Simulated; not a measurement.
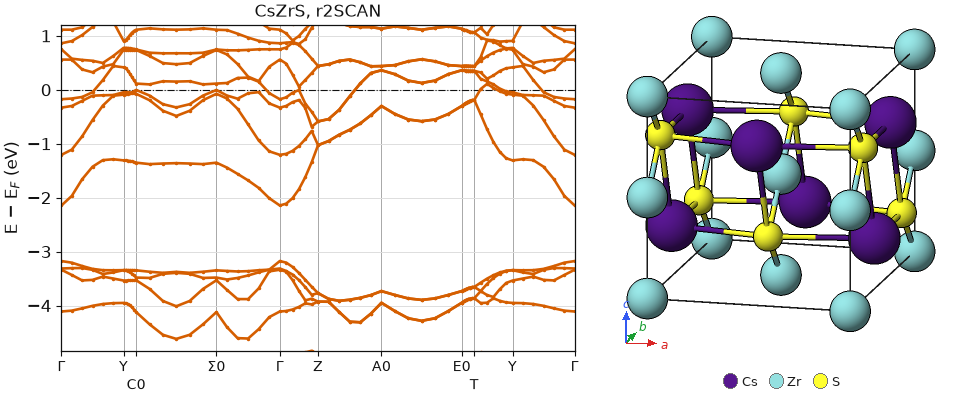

What does this figure show?

Band structure of CsZrS, space group Cmcm (No. 63), 6 atoms in the cell, a structure borrowed from another compound, beside the structure. Method: DFT with r2SCAN, PAW plane waves, no spin polarisation, 7×7×5 k mesh, Fermi-Dirac smearing of 0.1 eV. Energies are counted from the Fermi level. The path runs straight from each named point to the next. The path has few k points, so lines between them are rough.

A metal: bands cross the Fermi level along this path. The last band that the electron count would fill rises to 0.36 eV above the Fermi level at A0, leaving holes there, and the next band dips to 0.59 eV below it at Z, holding electrons: an overlap of 0.95 eV. At Γ the nearest levels lie 0.17 eV below and 0.56 eV above the Fermi level.

The structure was built from a prototype or by substitution, so it need not be a known phase. The atoms aren't at rest in this cell (largest force 1.9 eV/Å), so the relaxed material can differ. The cell is at 6 GPa in this functional.

The run behind this (6 atoms in its input) took 70 s of wall time on one thread (processor not recorded). The program was a development build.
